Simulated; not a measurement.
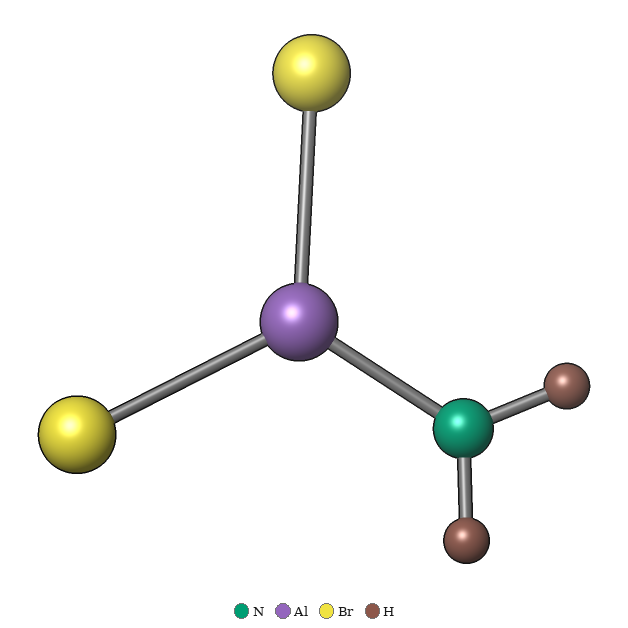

Starting geometry of the run.

The calculation was set up as follows.

```yaml
crystal:
  periodic: [false, false, false]
  atoms:
    - {symbol: N, position_ang: [-0.146816, 1.033588, -0.042115]}
    - {symbol: Al, position_ang: [0.107771, -0.694466, 0.014892]}
    - {symbol: Br, position_ang: [1.634367, -1.550916, 1.413831]}
    - {symbol: Br, position_ang: [-1.094015, -2.042725, -1.311358]}
    - {symbol: H, position_ang: [0.353723, 1.700391, 0.521926]}
    - {symbol: H, position_ang: [-0.812831, 1.490029, -0.643277]}
basis:
  gaussian: {orbitals: def2-SVP}
hamiltonian: {xc: {name: revPBE}, dispersion: d4}
md: {timestep: 2 fs, n_steps: 20, ensemble: nvt_langevin, temperature: 500, initial_velocities: maxwell_boltzmann, friction: 0.01, seed: 248}
```

It was started with:

```sh
dft run in.yaml --threads 4 --pin off --events-out ev --progress --plain --max-ram 10444MiB
```

Result (its end):

```
mean field -148182.55051739 eV, -5445.6082897740 hartree, gradient 1.6e-5 eV, S^2 0.000000; 1 other end points of the search recorded, 0 dependent functions left out
the calculation of the forces begins
reference -148182.55056150 eV, -5445.6082913950 hartree; 46, 46 occupied and 60, 60 virtual orbitals, 1171 factors
md step    20: t =    40.00 fs  T =   166.3 K  F+E_penalty+E_count = -148182.91552065 eV  E_kin = 0.129011 eV  (28 SCF iters, 7 dispersion substeps)
Total energy: -148182.91556476 eV, -5445.6217050174 hartree
Atom 0 at     0.026261     1.071597    -0.028725 Å, force    -1.588277     1.733214    -0.684106 eV/Å
Atom 1 at     0.112630    -0.672342    -0.052812 Å, force     0.573928    -0.792778     0.753571 eV/Å
Atom 2 at     1.613090    -1.604837     1.457284 Å, force    -0.354305     0.163370    -0.490811 eV/Å
Atom 3 at    -1.229073    -2.015210    -1.289176 Å, force     0.049008     0.136558     0.001802 eV/Å
Atom 4 at     0.512909     1.817662     0.453490 Å, force     0.899458    -0.246145     0.566346 eV/Å
Atom 5 at    -0.782316     1.633973    -0.393643 Å, force     0.420188    -0.994219    -0.146801 eV/Å
Dipole moment:    -0.148964     0.562859    -0.092964 e Å
```

The calculation finished and met its thresholds.

Run time: a run of the calculation behind this (6 atoms in its input) took 42 s of wall time on 4 threads of AMD EPYC. The host was shared, so the time is rough. The program was a development build.
